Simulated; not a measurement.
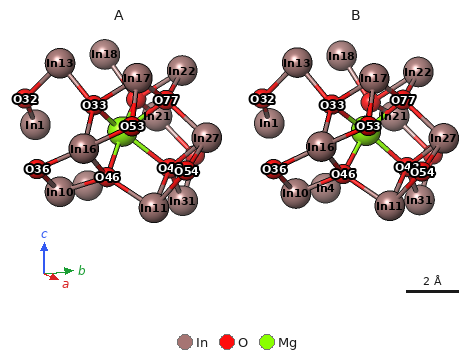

Two geometries of a defect cell of composition In31O47Mg (cell charge −1), drawn at one scale. One is the start of a relaxation, the other its converged end. Style: ball-and-stick. Shown: the atoms within 4.2 Å of the atom that moves most (axes of the cell of the calculation (origin shifted)), slightly off an axis.

Level of theory: DFT, PBEsol, PAW, plane waves. Set-up: plane-wave cutoff 420 eV; k-point mesh 1 × 1 × 1; mesh shifted by (0.25, 0.25, 0.25); no spin polarisation; atoms relaxed in a fixed cell; force threshold 0.03 eV/Å; at most 80 steps.

Which one is relaxed?

Structure B is the relaxed one. Over 4 geometry steps the energy falls by 1.191 eV per cell of the calculation. Largest force component: 1.1 eV/Å at the start, 0.019 eV/Å at the end. The largest move is that of the Mg atom, 0.28 Å along [3 3 1]. Largest moves by element: Mg 0.28 Å, O 0.26 Å, In 0.16 Å. The cell stays as it was. Near-neighbour distances that change, for instance: Mg–O 2.259 → 2.039 Å, Mg–O 2.310 → 2.119 Å, Mg–O 2.247 → 2.104 Å, In–O 2.150 → 2.247 Å. Among the angles between lasting bonds that change: In–O–Mg 97.5° → 117.9°, O–Mg–O 163.9° → 146.6°, O–Mg–O 112.9° → 124.9°.

Limits of the set-up: the cell is charged, on a uniform background, and energies carry no finite-size correction.

Time and hardware: the PBEsol relaxation behind this (79 atoms in its input) took 7.3 s (wall time) on one NVIDIA GB300 GPU, with 8 threads of Arm Neoverse V2. Command: `dft run in.yaml --threads 8 --pin off --max-ram 118750MiB --runs-dir r --events-out ev --progress --plain --backend cuda --devices 0,`. The host was shared with other jobs. The program was a development build.
